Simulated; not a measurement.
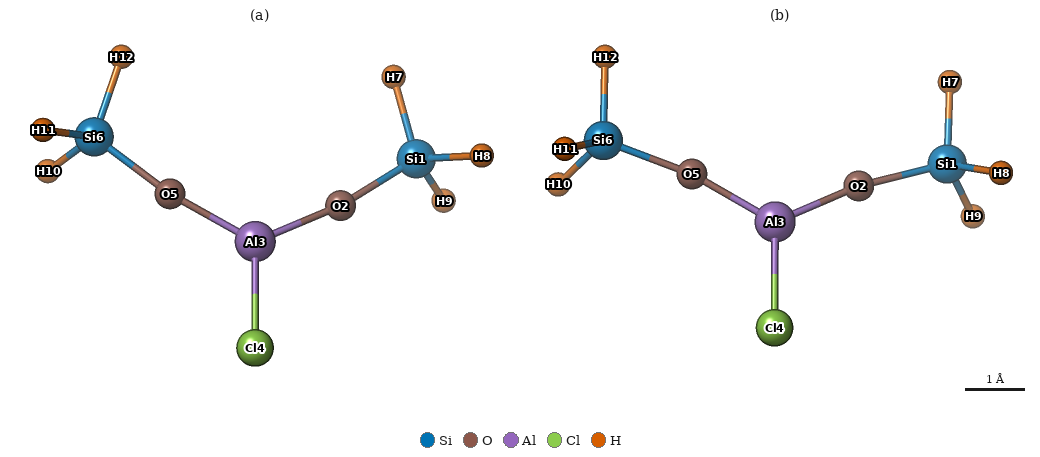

The structure of AlSi$_{2}$H$_{6}$O$_{2}$Cl before (left) and after (right) a relaxation, at one scale.

Style: ball-and-stick. Shown at a tilt.

The start comes from PBE-D4/def2-SVP.

The calculation used RKS PBE0-D4/def2-TZVP. Set-up: force threshold 0.005 eV/Å; at most 150 steps.

### What changed between the two?

The energy falls by 9.76 kJ/mol in 27 accepted moves (31 points after the start). Largest force component: 0.7 eV/Å at the start, 0.0048 eV/Å at the end. The line search rejected the trial steps at points 6, 12, 14, 16 of the run, counted from 0. The forces were under the threshold at step 10 (counted from 0), but the run went on from there. The largest moves after the best rigid fit, 0.63 Å, are those of H7 and H12. By element the largest moves are H 0.63 Å, Cl 0.41 Å, O 0.40 Å, Al 0.39 Å, Si 0.21 Å. Some distances before and after: O5–Si6 1.664 → 1.627 Å, Al3–O5 1.692 → 1.663 Å, Si1–H7 1.506 → 1.486 Å, Si1–H8 1.504 → 1.486 Å.

Run time: the PBE0-D4/def2-TZVP relaxation behind this (12 atoms in its input) needed 3.3 min of wall time on 4 threads of Arm Neoverse V1. Command: `dft run in.yaml --threads 4 --pin off --events-out ev --progress --plain --max-ram 11315MiB`. The host was shared, so the time is rough. The program was a development build.
